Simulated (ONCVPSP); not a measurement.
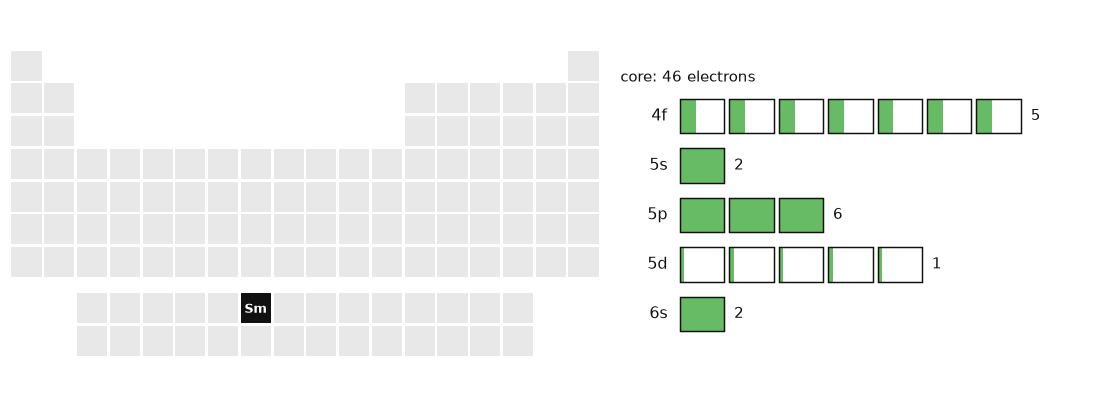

*Left, the place of samarium in the periodic table; right, the valence shells of the reference configuration: a box for each of the 2l + 1 orbitals, shaded by the share of the shell that is filled, with the electron count at the right.*

Sm: pseudopotential generation

System: samarium (Sm, Z = 62), core [Kr] 4d10, reference valence 4f5 5s2 5p6 5d1 6s2, valence charge 16.
Method: ONCV potential, LDA (Perdew-Zunger), scalar-relativistic, made with ONCVPSP 4.0.1.

**Input file**
```
# ATOM AND REFERENCE CONFIGURATION
# atsym  z   nc   nv     iexc    psfile
  Sm 62.00    9    5        3      upf
#
#   n    l    f
    1    0    2.00
    2    0    2.00
    2    1    6.00
    3    0    2.00
    3    1    6.00
    3    2   10.00
    4    0    2.00
    4    1    6.00
    4    2   10.00
    4    3    5.00
    5    0    2.00
    5    1    6.00
    5    2    1.00
    6    0    2.00
#
# PSEUDOPOTENTIAL AND OPTIMIZATION
# lmax
    3
#
#   l,   rc,      ep,       ncon, nbas, qcut
    0    1.62    0.00    4    7    5.40
    1    2.00    0.00    3    7    8.10
    2    3.75    0.00    3    8    5.00
    3    0.90    0.00    3    8   22.60
#
# LOCAL POTENTIAL
# lloc, lpopt,  rc(5),   dvloc0
    4    5    0.60    0.00
#
# VANDERBILT-KLEINMAN-BYLANDER PROJECTORs
# l, nproj, debl
    0    2    3.10
    1    1    0.90
    2    2    0.70
    3    2    2.00
#
# MODEL CORE CHARGE
# icmod, fcfact, rcfact
    3    2.75    1.70
#
# LOG DERIVATIVE ANALYSIS
# epsh1, epsh2, depsh
   -3.00    5.00    0.02
#
# OUTPUT GRID
# rlmax, drl
    6.00    0.01
#
# TEST CONFIGURATIONS
# ncnf
    4
# nvcnf
#   n    l    f
    5
    4    3    6.00
    5    0    2.00
    5    1    6.00
    5    2    0.00
    6    0    2.00
#
    5
    4    3    6.00
    5    0    2.00
    5    1    6.00
    5    2    0.00
    6    0    1.00
#
    5
    4    3    6.00
    5    0    2.00
    5    1    6.00
    5    2    0.00
    6    0    0.00
#
    5
    4    3    5.00
    5    0    2.00
    5    1    6.00
    5    2    1.00
    6    0    1.00
#
```

Run as:
```bash
oncvpsp.x < Sm.dat > Sm.out
```

**The program's output (extracts)**
```
ONCVPSP  (Optimized Norm-Conservinng Vanderbilt PSeudopotential)
scalar-relativistic version 4.0.1

#   n    l    f        energy (Ha)
    1    0    2.00    -1.7140288E+03
    2    0    2.00    -2.8033728E+02
    2    1    6.00    -2.5020518E+02
    3    0    2.00    -6.1624510E+01
    3    1    6.00    -5.2205251E+01
    3    2   10.00    -3.9422168E+01
    4    0    2.00    -1.2431795E+01
    4    1    6.00    -9.3288888E+00
    4    2   10.00    -4.9732795E+00
    4    3    5.00    -3.0024411E-01
    5    0    2.00    -1.7213400E+00
    5    1    6.00    -9.5854713E-01
    5    2    1.00    -1.0626495E-01
    6    0    2.00    -1.5222815E-01

Reference configufation results
  iterations    31
  all-electron total energy (Ha)   -1.04198896D+04

Begin loop to  construct optimized pseudo wave functions
and semi-local pseudopoentials for all angular momenta

Calculating optimized projector #   1

 for l=   0

    Fraction of norm inside rc  0.729954
    Optimizing pswf for qcut=   5.40 a_B^-1,  ecut=  14.60 Ha
    Residual kinetic energy error=  1.51D-03 Ha

    Energy error per electron        Cutoff
         Ha          eV             Ha
         0.01000     0.27211       11.60
         0.00100     0.02721       17.11
         0.00010     0.00272       42.99
         0.00001     0.00027       52.51

Calculating optimized projector #   2

 for l=   0

    Fraction of norm inside rc  0.042174
    Optimizing pswf for qcut=   5.40 a_B^-1,  ecut=  14.60 Ha
    Residual kinetic energy error=  3.20D-04 Ha

    Energy error per electron        Cutoff
         Ha          eV             Ha
         0.01000     0.27211        8.93
         0.00100     0.02721       12.99
         0.00010     0.00272       21.22
         0.00001     0.00027       41.48

Calculating optimized projector #   1

 for l=   1

    Fraction of norm inside rc  0.779284
    Optimizing pswf for qcut=   8.10 a_B^-1,  ecut=  32.78 Ha
    Residual kinetic energy error=  3.26D-08 Ha

    Energy error per electron        Cutoff
         Ha          eV             Ha
         0.01000     0.27211       13.67
         0.00100     0.02721       18.91
         0.00010     0.00272       23.08
         0.00001     0.00027       26.33

   Wellstate for l =  2  n =  7
     eigenvalue =   0.5937
     asymptotic potential =   1.0937
     half-point radius =  7.9833

Calculating optimized projector #   1

 for l=   2

    Fraction of norm inside rc  0.795339
    Optimizing pswf for qcut=   5.00 a_B^-1,  ecut=  12.50 Ha
    Residual kinetic energy error=  2.66D-10 Ha

    Energy error per electron        Cutoff
         Ha          eV             Ha
         0.01000     0.27211        4.72
         0.00100     0.02721        6.40
         0.00010     0.00272        7.85
         0.00001     0.00027        8.96

Calculating optimized projector #   2

 for l=   2

    Fraction of norm inside rc  0.230238
    Optimizing pswf for qcut=   5.00 a_B^-1,  ecut=  12.50 Ha
    Residual kinetic energy error=  2.72D-09 Ha

    Energy error per electron        Cutoff
         Ha          eV             Ha
         0.01000     0.27211        4.94
         0.00100     0.02721        6.74
         0.00010     0.00272        8.28
         0.00001     0.00027        9.49

   Wellstate for l =  3  n =  5
     eigenvalue =   1.6998
     asymptotic potential =   2.1998
     half-point radius =  2.4427

Calculating optimized projector #   1

 for l=   3

    Fraction of norm inside rc  0.586577
    Optimizing pswf for qcut=  22.61 a_B^-1,  ecut= 255.57 Ha
    Residual kinetic energy error=  3.83D-07 Ha

    Energy error per electron        Cutoff
         Ha          eV             Ha
         0.01000     0.27211      148.90
         0.00100     0.02721      175.11
         0.00010     0.00272      197.59
         0.00001     0.00027      215.49

Calculating optimized projector #   2

 for l=   3

    Fraction of norm inside rc  0.102965
    Optimizing pswf for qcut=  22.61 a_B^-1,  ecut= 255.57 Ha
    Residual kinetic energy error=  4.77D-09 Ha

    Energy error per electron        Cutoff
         Ha          eV             Ha
         0.01000     0.27211      135.84
         0.00100     0.02721      166.67
         0.00010     0.00272      191.65
         0.00001     0.00027      211.20

Construct Vanderbilt / Kleinmman-Bylander projectors

B matrix Hermiticity error, ll=   0
   1   2    1.3480E-04

  Orthonormal projector coefficients  2.1611E+01  1.5846E+00

B matrix Hermiticity error, ll=   2
   1   2   -2.9175E-05

  Orthonormal projector coefficients  5.7776E+00 -7.5827E-01

B matrix Hermiticity error, ll=   3
   1   2    5.2680E-04

  Orthonormal projector coefficients -1.5644E+01 -4.5558E+00

Model core correction analysis
  based on d2Exc/dn_idn_j

d2excae - all-electron derivatives

   -1.925263D-02   -1.249159D-02   -9.664263D-03   -3.589536D-03
   -1.298514D-03
   -1.249188D-02   -2.347619D-02   -2.090854D-02   -8.672375D-03
   -1.902384D-03
   -9.664593D-03   -2.090840D-02   -2.099960D-02   -1.174915D-02
   -3.246719D-03
   -3.589430D-03   -8.671557D-03   -1.174820D-02   -1.626841D-02
   -1.395478D-02
   -1.298419D-03   -1.902332D-03   -3.246405D-03   -1.395100D-02
   -2.209258D-02

d2excps - pseudofunction derivatives with no core correction

   -5.822513D-02   -2.004533D-02   -1.382025D-02   -3.969715D-03
   -2.041193D-03
   -2.004503D-02   -2.844234D-02   -2.444157D-02   -9.324338D-03
   -2.292553D-03
   -1.381971D-02   -2.444165D-02   -2.348656D-02   -1.231064D-02
   -3.509757D-03
   -3.969529D-03   -9.324898D-03   -1.231107D-02   -1.689598D-02
   -1.411589D-02
   -2.041190D-03   -2.292534D-03   -3.509456D-03   -1.411214D-02
   -2.211659D-02

rms 2nd derivative error    8.311634E-03

rmatch, rhocmatch    0.9909    8.2298

Teter function model core charge with specified parameters

d2excps - pseudofunction derivatives with core correction

   -3.860998D-02   -1.383881D-02   -9.908546D-03   -3.214071D-03
   -1.518263D-03
   -1.383906D-02   -2.108643D-02   -1.880829D-02   -7.850387D-03
   -1.845270D-03
   -9.908754D-03   -1.880816D-02   -1.889653D-02   -1.093119D-02
   -3.197541D-03
   -3.213970D-03   -7.849809D-03   -1.093042D-02   -1.633311D-02
   -1.403595D-02
   -1.518182D-03   -1.845211D-03   -3.197225D-03   -1.403220D-02
   -2.207440D-02

rms 2nd derivative error    4.002541E-03

Pseudoatom total energy  -80.796360

Diagnostic tests using Vanderbilt-Kleinman-Bylander pseudopotentials
  1 or more projectors used as specified by nproj input data

   l    rcore       rmatch      e in        delta e   norm test  slope test

   0   1.6280020   1.6774317  -1.7213400  -0.0000110   1.0001201   1.0001335
   0   1.6280020   1.6774317  -0.1522282   0.0000025   0.9999514   1.0000551

   1   2.0071705   2.0681126  -0.9585471  -0.0000037   0.9999967   1.0000063

   2   3.7615968   3.8758071  -0.1062649  -0.0000004   1.0000295   1.0000296
   2   3.7615968   3.8758071   0.5937351   0.0000024   1.0000542   1.0000542

   3   0.9004402   0.9277795  -0.3002441   0.0001006   1.0002909   1.0001305
   3   0.9004402   0.9277795   1.6997559  -0.0000787   1.0006683   1.0006683

 Testing for bound ghosts
   n   l    E NL Schr. Eq   E Basis Diag.   E Cutoff

       0                      -39.540711     71.12  WARNING - GHOST(-)
   1   0       -1.721351       -1.721295     71.12
   2   0       -0.152226        0.000993     71.12

       1                      -20.367066     38.49  WARNING - GHOST(-)
   2   1       -0.958551       -0.958514     38.49

       2                       -5.958391     24.38  WARNING - GHOST(-)
   3   2       -0.106265       -0.106151     24.38

   4   3       -0.300144       -0.276974    478.73

 Testing for highly-localized positive-energy ghosts
       l    <radius>/rc     E Basis Diag.   E Cutoff

       0        0.343706        2.504325     71.12  WARNING - GHOST(+)

Test configuration 0

   n   l     f        eae           eps        diff
   1   0  2.0000-1714.02877612
   2   0  2.0000 -280.33728491
   2   1  6.0000 -250.20517710
   3   0  2.0000  -61.62450992
   3   1  6.0000  -52.20525130
   3   2 10.0000  -39.42216783
   4   0  2.0000  -12.43179457
   4   1  6.0000   -9.32888884
   4   2 10.0000   -4.97327953
   4   3  5.0000   -0.30024411   -0.30014352    1.01D-04
   5   0  2.0000   -1.72133997   -1.72135100   -1.10D-05
   5   1  6.0000   -0.95854713   -0.95855081   -3.67D-06
   5   2  1.0000   -0.10626495   -0.10626536   -4.10D-07
   6   0  2.0000   -0.15222815   -0.15222568    2.47D-06

    Total energies and differences
      AE_ref= -1.04198896D+04  AE_tst= -1.04198896D+04  dif=  0.00D+00
      PS_ref= -8.07963595D+01  PS_tst= -8.07963595D+01  dif=  4.26D-14
      PSP excitation error= -4.26D-14

Test configuration 1

   n   l     f        eae           eps        diff
   1   0  2.0000-1713.80254551
   2   0  2.0000 -280.09155850
   2   1  6.0000 -249.96257222
   3   0  2.0000  -61.34729637
   3   1  6.0000  -51.92875774
   3   2 10.0000  -39.14882084
   4   0  2.0000  -12.17145595
   4   1  6.0000   -9.07424704
   4   2 10.0000   -4.72869220
   4   3  6.0000   -0.09794761   -0.08910769    8.84D-03
   5   0  2.0000   -1.59442249   -1.59741747   -2.99D-03
   5   1  6.0000   -0.85695890   -0.86110509   -4.15D-03
   6   0  2.0000   -0.13693430   -0.13724095   -3.07D-04

    Total energies and differences
      AE_ref= -1.04198896D+04  AE_tst= -1.04200000D+04  dif= -1.10D-01
      PS_ref= -8.07963595D+01  PS_tst= -8.08973790D+01  dif= -1.01D-01
      PSP excitation error= -9.47D-03

Test configuration 2

   n   l     f        eae           eps        diff
   1   0  2.0000-1714.03058386
   2   0  2.0000 -280.31851442
   2   1  6.0000 -250.18966434
   3   0  2.0000  -61.57287444
   3   1  6.0000  -52.15436509
   3   2 10.0000  -39.37455840
   4   0  2.0000  -12.39759602
   4   1  6.0000   -9.30058434
   4   2 10.0000   -4.95534826
   4   3  6.0000   -0.32491029   -0.31517431    9.74D-03
   5   0  2.0000   -1.82379045   -1.82649535   -2.70D-03
   5   1  6.0000   -1.08547233   -1.08944245   -3.97D-03
   6   0  1.0000   -0.31906556   -0.31945311   -3.88D-04

    Total energies and differences
      AE_ref= -1.04198896D+04  AE_tst= -1.04197737D+04  dif=  1.16D-01
      PS_ref= -8.07963595D+01  PS_tst= -8.06708805D+01  dif=  1.25D-01
      PSP excitation error= -9.61D-03

Test configuration 3

   n   l     f        eae           eps        diff
   1   0  2.0000-1714.29619864
   2   0  2.0000 -280.58232390
   2   1  6.0000 -250.45367238
   3   0  2.0000  -61.83454659
   3   1  6.0000  -52.41607956
   3   2 10.0000  -39.63647364
   4   0  2.0000  -12.66001961
   4   1  6.0000   -9.56328519
   4   2 10.0000   -5.21848623
   4   3  6.0000   -0.58801367   -0.57716239    1.09D-02
   5   0  2.0000   -2.09000379   -2.09239324   -2.39D-03
   5   1  6.0000   -1.34941653   -1.35321398   -3.80D-03

    Total energies and differences
      AE_ref= -1.04198896D+04  AE_tst= -1.04193586D+04  dif=  5.31D-01
      PS_ref= -8.07963595D+01  PS_tst= -8.02552299D+01  dif=  5.41D-01
      PSP excitation error= -1.02D-02

Test configuration 4

   n   l     f        eae           eps        diff
   1   0  2.0000-1714.26149026
   2   0  2.0000 -280.56893429
   2   1  6.0000 -250.43689596
   3   0  2.0000  -61.85581169
   3   1  6.0000  -52.43656065
   3   2 10.0000  -39.65347007
   4   0  2.0000  -12.66317122
   4   1  6.0000   -9.56028925
   4   2 10.0000   -5.20468156
   4   3  5.0000   -0.53137804   -0.53182922   -4.51D-04
   5   0  2.0000   -1.95256465   -1.95277908   -2.14D-04
   5   1  6.0000   -1.18902128   -1.18913896   -1.18D-04
   5   2  1.0000   -0.32106402   -0.32105115    1.29D-05
   6   0  1.0000   -0.34141693   -0.34144513   -2.82D-05

    Total energies and differences
      AE_ref= -1.04198896D+04  AE_tst= -1.04196447D+04  dif=  2.45D-01
      PS_ref= -8.07963595D+01  PS_tst= -8.05514569D+01  dif=  2.45D-01
      PSP excitation error= -6.80D-05
```

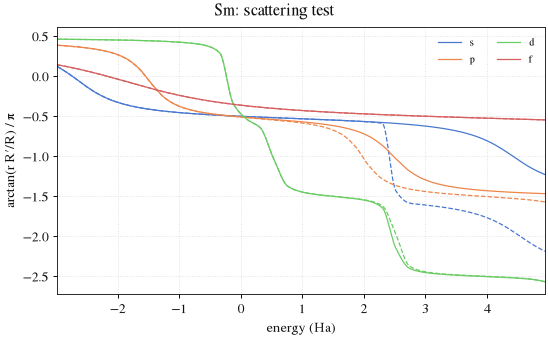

*Unwrapped phase arctan(r R′/R) in units of π against energy, all-electron (solid) and pseudo (dashed); the pseudo phase is matched to the all-electron one at the reference energy. Here R(r) is the radial function. A near-vertical step is a level narrower than the spacing of the points behind the curves.*

- Range over which the phases agree within 0.05 rad: s: up to about 2.4 Ha; p: up to about 1.0 Ha; d: up to about 2.2 Ha; f: over the whole range drawn.
- Ghost states: Going away from the reference energies, the phases part by more than π/2 in: s at about 2.4 Ha (above its reference energy, pseudo phase lower, at the flagged ghost). Such a step is either a state that only one of the two atoms has or an ordinary level shifted in energy. The separate test gives: GHOST(-) flagged for s at -1076.0 eV, p at -554.2 eV, d at -162.1 eV; GHOST(+) flagged for s at 68.1 eV. The bound ghosts lie below the range of the plot.

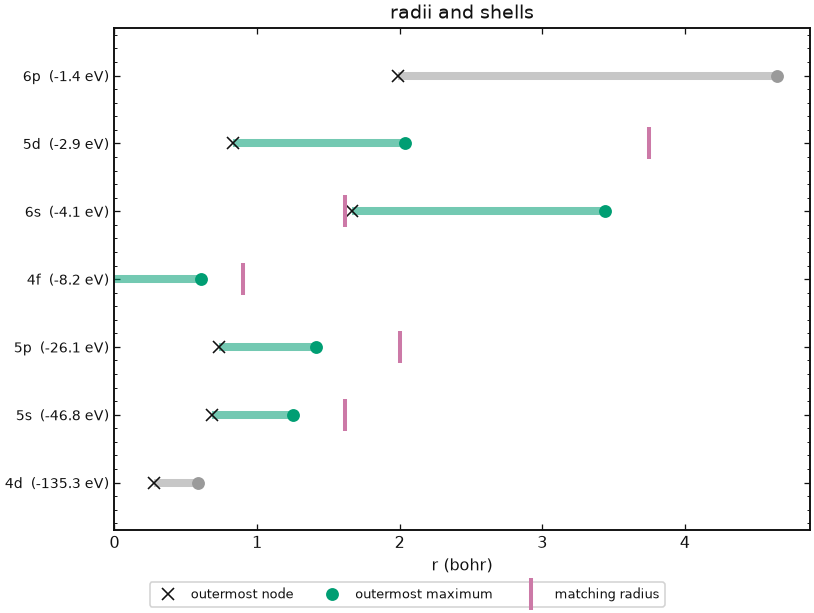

*Outer shells of the all-electron reference atom: each bar runs from the outermost node (or the nucleus) to the outermost maximum of u(r); the tick is the radius chosen for the pseudo-wave. Shells without a tick have no pseudo-wave of their own. Levels, nodes and maxima are from ld1.x, scalar-relativistic.*

- Radii against the shells: 5s: 1.62 bohr, outside the maximum; 5p: 2.00 bohr, outside the maximum; 4f: 0.90 bohr, outside the maximum; 6s: 1.62 bohr, inside the outermost node; 5d: 3.75 bohr, outside the maximum.

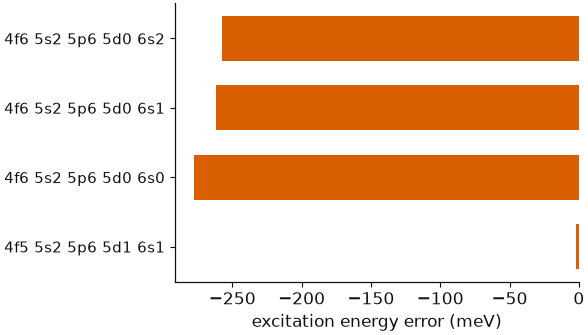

*Errors, all-electron minus pseudo, of the energies of valence configurations relative to the unpolarised reference 4f5 5s2 5p6 5d1 6s2.*

- Worst configuration: 4f6 5s2 5p6 5d0 6s0 (charge +2): the error is -278 meV on an all-electron energy of +14.45 eV relative to the reference, or 1.9 %.
- Configurations within 10 meV and within 50 meV: 1 and 1 of 4. The potential isn't sound: its ghost test gives GHOST(-) flagged for s at -1076.0 eV, p at -554.2 eV, d at -162.1 eV; GHOST(+) flagged for s at 68.1 eV.

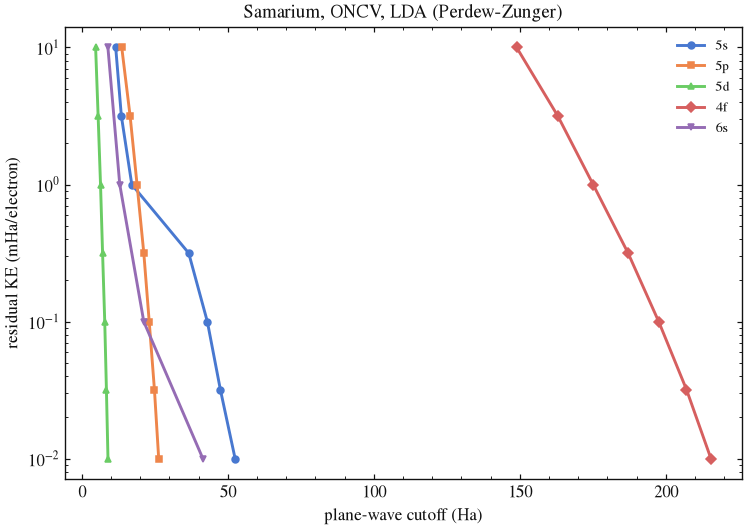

*Residual kinetic energy of the pseudo-waves (the first of each channel, and further valence shells) beyond the plane-wave cutoff, as the generator prints it.*

- Cutoffs for 1 mHa per electron: 4f: 175 Ha; 5p: 19 Ha; 5s: 17 Ha; 6s: 13 Ha; 5d: 6.4 Ha.
- Cutoffs for the occupied states: 175 Ha for 1 mHa and 198 Ha for 0.1 mHa per electron. The first is set by 4f.
- Hardest wave at 1 mHa per electron: 4f, with rc = 0.90 bohr and qcut = 22.6 1/bohr. The optimisation minimises, but can't always remove, the kinetic energy above qcut²/2 = 255.4 Ha, and a larger rc would as a rule soften the wave at some cost in transferability.

**Results in brief**

- outcome: generated, with a ghost state
- cutoffs needed: 175 Ha and 198 Ha (the cutoffs at which the residual kinetic energy of the hardest occupied pseudo-wave falls to 1 and 0.1 mHa per electron)
- ghost test: GHOST(-) flagged for s at -1076.0 eV, p at -554.2 eV, d at -162.1 eV; GHOST(+) flagged for s at 68.1 eV
- largest excitation error: -278 meV (all-electron minus pseudo) for 4f6 5s2 5p6 5d0 6s0, out of 4 test configurations
- rms error of d²Exc/dni dnj: 8.31 mHa without and 4.00 mHa with the model core
- clearest signs, in the scattering phases, of states that the all-electron atom lacks: s near 2.5 Ha
- range over which the phases arctan(r R′/R) at the test radius agree within 0.05 rad (a looser test near the poles than one of phase shifts): s: up to about 2.4 Ha; p: up to about 1.0 Ha; d: up to about 2.2 Ha; f: over the whole range computed
- hardware: 1 CPU thread, shared host
- wall time: 5.4 s

**Notes**

The potential has a bound ghost state, so it can't be used as it stands.
